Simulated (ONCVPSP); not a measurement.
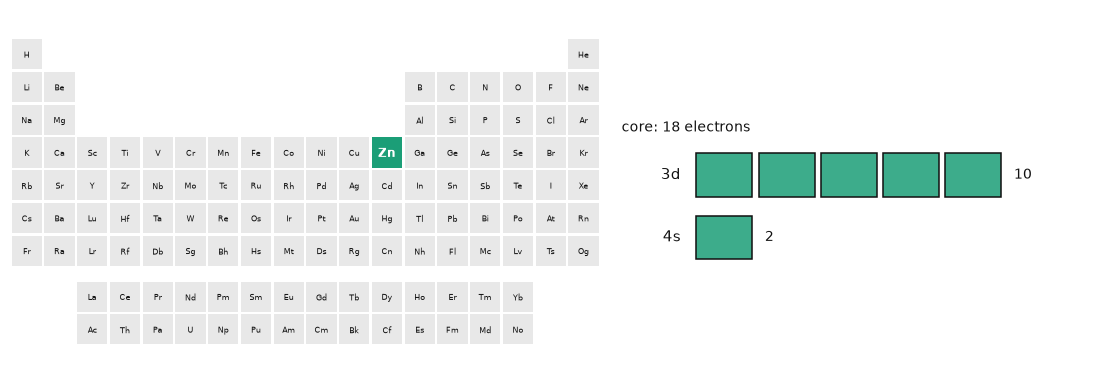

**Figure 1.** Left, the place of zinc in the periodic table; right, the valence shells of the reference configuration: a box for each of the 2l + 1 orbitals, shaded by the share of the shell that is filled, with the electron count at the right.

Pseudopotential generation for Zn

- system: zinc (Zn, Z = 30), core [Ar], reference valence 3d10 4s2, valence charge 12.
- method: ONCV potential, PBEsol, scalar-relativistic, made with ONCVPSP 4.0.1

Input file:
```
# ATOM AND REFERENCE CONFIGURATION
# atsym  z   nc   nv     iexc    psfile
  Zn 30.00    5    2  -116133      upf
#
#   n    l    f
    1    0    2.00
    2    0    2.00
    2    1    6.00
    3    0    2.00
    3    1    6.00
    3    2   10.00
    4    0    2.00
#
# PSEUDOPOTENTIAL AND OPTIMIZATION
# lmax
    2
#
#   l,   rc,      ep,       ncon, nbas, qcut
    0    1.65    0.00    4    8    5.00
    1    1.35    0.22    3    8    6.70
    2    0.75    0.00    4    9   24.60
#
# LOCAL POTENTIAL
# lloc, lpopt,  rc(5),   dvloc0
    4    3    0.50    4.00
#
# VANDERBILT-KLEINMAN-BYLANDER PROJECTORs
# l, nproj, debl
    0    2    1.00
    1    2    1.40
    2    2    2.90
#
# MODEL CORE CHARGE
# icmod, fcfact, rcfact
    3    4.75    1.25
#
# LOG DERIVATIVE ANALYSIS
# epsh1, epsh2, depsh
   -2.00    5.00    0.02
#
# OUTPUT GRID
# rlmax, drl
    6.00    0.01
#
# TEST CONFIGURATIONS
# ncnf
    4
# nvcnf
#   n    l    f
    2
    3    2   10.00
    4    0    1.00
#
    2
    3    2   10.00
    4    0    0.00
#
    2
    3    2    9.00
    4    0    0.00
#
    2
    3    2   10.00
    4    0    1.50
#
```

Hardware: 1 CPU thread, shared host.

Command:
```bash
oncvpsp.x < Zn.dat > Zn.out
```

Output (extracts):
```
ONCVPSP  (Optimized Norm-Conservinng Vanderbilt PSeudopotential)
scalar-relativistic version 4.0.1

#   n    l    f        energy (Ha)
    1    0    2.00    -3.4975222E+02
    2    0    2.00    -4.2529183E+01
    2    1    6.00    -3.6876660E+01
    3    0    2.00    -4.7378355E+00
    3    1    6.00    -3.0596018E+00
    3    2   10.00    -3.7369768E-01
    4    0    2.00    -2.2043144E-01

Reference configufation results
  iterations    29
  all-electron total energy (Ha)   -1.79460084D+03

Begin loop to  construct optimized pseudo wave functions
and semi-local pseudopoentials for all angular momenta

   Wellstate for l =  0  n =  5
     eigenvalue =   0.7796
     asymptotic potential =   1.2796
     half-point radius =  3.9958

Calculating optimized projector #   1

 for l=   0

    Fraction of norm inside rc  0.158974
    Optimizing pswf for qcut=   5.00 a_B^-1,  ecut=  12.49 Ha
    Residual kinetic energy error=  8.08D-05 Ha

    Energy error per electron        Cutoff
         Ha          eV             Ha
         0.01000     0.27211        3.94
         0.00100     0.02721        6.31
         0.00010     0.00272        9.81
         0.00001     0.00027       60.49

Calculating optimized projector #   2

 for l=   0

    Fraction of norm inside rc  0.147154
    Optimizing pswf for qcut=   5.00 a_B^-1,  ecut=  12.49 Ha
    Residual kinetic energy error=  1.48D-04 Ha

    Energy error per electron        Cutoff
         Ha          eV             Ha
         0.01000     0.27211        6.31
         0.00100     0.02721        9.52
         0.00010     0.00272       13.71
         0.00001     0.00027       79.97

   Wellstate for l =  1  n =  4
     eigenvalue =   0.2200
     asymptotic potential =   0.7200
     half-point radius =  3.1261

   Wellstate for l =  1  n =  5
     eigenvalue =   1.6200
     asymptotic potential =   2.1200
     half-point radius =  3.2425

Calculating optimized projector #   1

 for l=   1

    Fraction of norm inside rc  0.067898
    Optimizing pswf for qcut=   6.71 a_B^-1,  ecut=  22.49 Ha
    Residual kinetic energy error=  3.28D-03 Ha
 ERROR pspot:  first pseudo wave function has node,          program will stop
 ERROR pspot: try changing psp parameters for this l
```

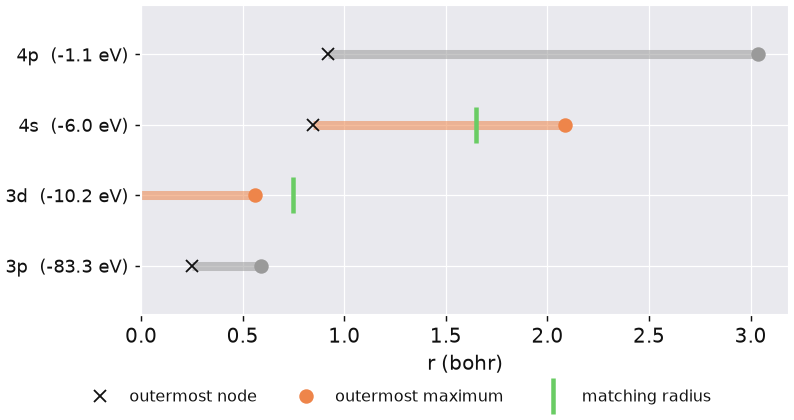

**Figure 2.** Outer shells of the all-electron reference atom: each bar runs from the outermost node (or the nucleus) to the outermost maximum of u(r); the tick is the radius chosen for the pseudo-wave. Shells without a tick have no pseudo-wave of their own. Levels, nodes and maxima are from ld1.x, scalar-relativistic.

- Radii against the shells: 3d: 0.75 bohr, outside the maximum; 4s: 1.65 bohr, between node and maximum.

What the run reported:

```
 quantity                value
  outcome  ended with an error
wall time               0.55 s
```

What went wrong:

The generator stopped with the message “ERROR pspot: first pseudo wave function has node, program will stop”. In words: the optimised pseudo-wave of the first projector has a node, so the radial equation cannot be inverted for a potential. It was at work on the p channel when it stopped.
